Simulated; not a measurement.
## C2H8AlO: single-point calculation

The run: single-point calculation of C2H8AlO, multiplicity 2. Method and program: CCSD(T)/def2-SVP, UHF.

The geometry was optimised with wB97X-V/def2-SVP.

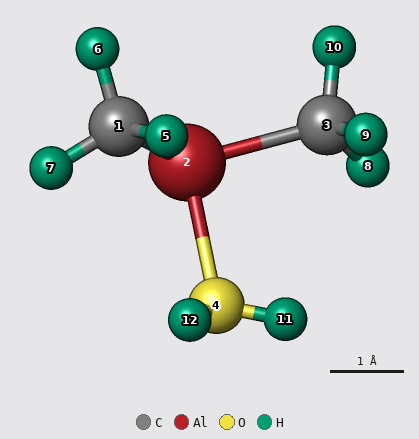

*The structure (ball-and-stick view, seen at a tilt; atoms are numbered from 1 in the order of the input). Sticks mark near contacts.*

Bond lengths as drawn: Al–C 2.00 Å, Al–O 2.10 Å, C–H 1.11 Å and H–O 0.97 Å.

## Input file
```yaml
basis:
  gaussian: {orbitals: def2-SVP}
crystal:
  periodic: [false, false, false]
  atoms:
    - {symbol: C, position_ang: [-0.637609, 0.704941, -1.716237]}
    - {symbol: Al, position_ang: [0.091940, -0.199970, -0.093086]}
    - {symbol: C, position_ang: [1.702121, 0.636188, 0.739915]}
    - {symbol: O, position_ang: [-1.260734, 0.712048, 1.221278]}
    - {symbol: H, position_ang: [-0.591423, 1.809070, -1.628795]}
    - {symbol: H, position_ang: [-0.045538, 0.438124, -2.610627]}
    - {symbol: H, position_ang: [-1.682351, 0.427721, -1.949151]}
    - {symbol: H, position_ang: [1.875528, 0.323480, 1.786212]}
    - {symbol: H, position_ang: [1.648123, 1.743271, 0.721612]}
    - {symbol: H, position_ang: [2.616679, 0.359573, 0.184277]}
    - {symbol: H, position_ang: [-0.817474, 1.256300, 1.889570]}
    - {symbol: H, position_ang: [-1.892313, 1.286643, 0.762752]}
magnetization: {spin_polarized: true, initial_magnetization: 1}
correlation: {method: ccsd_t, frozen_orbitals: {Al: 5, C: 1, H: 0, O: 1}}
scf: {omitted_lower_state_checks: [cluster_reference, increment]}
```

Machine: 8 threads of Arm Neoverse V2, 24 GiB of memory available, shared host.

Launched with:
```bash
dft run input.yaml --threads 8 --pin off --max-ram 17400MiB --events-out events.jsonl --progress --plain --runs-dir runs
```

## What the program printed
```
Functional definition: HF
  name "HF"
  exchange = exact_x
  correlation = 0
these checks for a lower state are left out or cut short: cluster_reference, increment
998 factors; integrals over basis functions are off by at most 1.3e-3 eV
mean field evaluation 1: about -10797.5962 eV, gradient 2.8e1 eV
mean field evaluation 2: about -10797.5998 eV, gradient 2.8e1 eV
mean field evaluation 4: about -10801.9711 eV, gradient 2.7e0 eV
mean field evaluation 8: about -10802.0754 eV, gradient 1.7e-1 eV
mean field -10802.07625373 eV, -396.9689804143 hartree, gradient 1.6e-6 eV, S^2 0.751600; 0 other end points of the search recorded, 0 dependent functions left out
8 core orbitals not correlated: weight in the atoms' cores, before any rotation towards them, 1.000 or more for the frozen orbitals, at most 0.000 for the correlated occupied ones
reference -10802.07625373 eV, -396.9689804143 hartree; 13, 12 occupied and 79, 80 virtual orbitals, 998 factors
second order -14.99608593 eV of doubles, -0.00000000 eV of singles
cycle   1  -15.88182155 eV  change   -8.9e-1 eV  update   7.7e-2
cycle   2  -16.28014807 eV  change   -4.0e-1 eV  update   2.4e-2
cycle   3  -16.34366777 eV  change   -6.4e-2 eV  update   9.5e-3
cycle   4  -16.34247982 eV  change    1.2e-3 eV  update   3.3e-3
cycle   5  -16.34156257 eV  change    9.2e-4 eV  update   1.4e-3
cycle   6  -16.34140573 eV  change    1.6e-4 eV  update   5.9e-4
cycle   7  -16.34141143 eV  change   -5.7e-6 eV  update   2.1e-4
cycle   8  -16.34144038 eV  change   -2.9e-5 eV  update   8.6e-5
cycle   9  -16.34143354 eV  change    6.8e-6 eV  update   3.5e-5
cycle  10  -16.34142657 eV  change    7.0e-6 eV  update   1.5e-5
perturbative correction -0.39430870 eV, -0.0144905775 hartree
Total energy: -10818.81198901 eV, -397.5840073418 hartree
Checks for a lower state left out: cluster_reference, increment
```

## Summary

```csv
quantity,value
outcome,converged
total energy,−397.584007 hartree
SCF energy,−396.968980 hartree
MP2 energy,−397.520076 hartree
CCSD energy,−397.569517 hartree
correlation energy,−0.615027 hartree
(T) correction,−0.014491 hartree
basis functions,100
T1 diagnostic,0.010
⟨S²⟩,0.752
SCF solution under orbital rotations,stable
wall time,5.7 s (CPU time 42 s)
peak memory,0.85 GiB
```
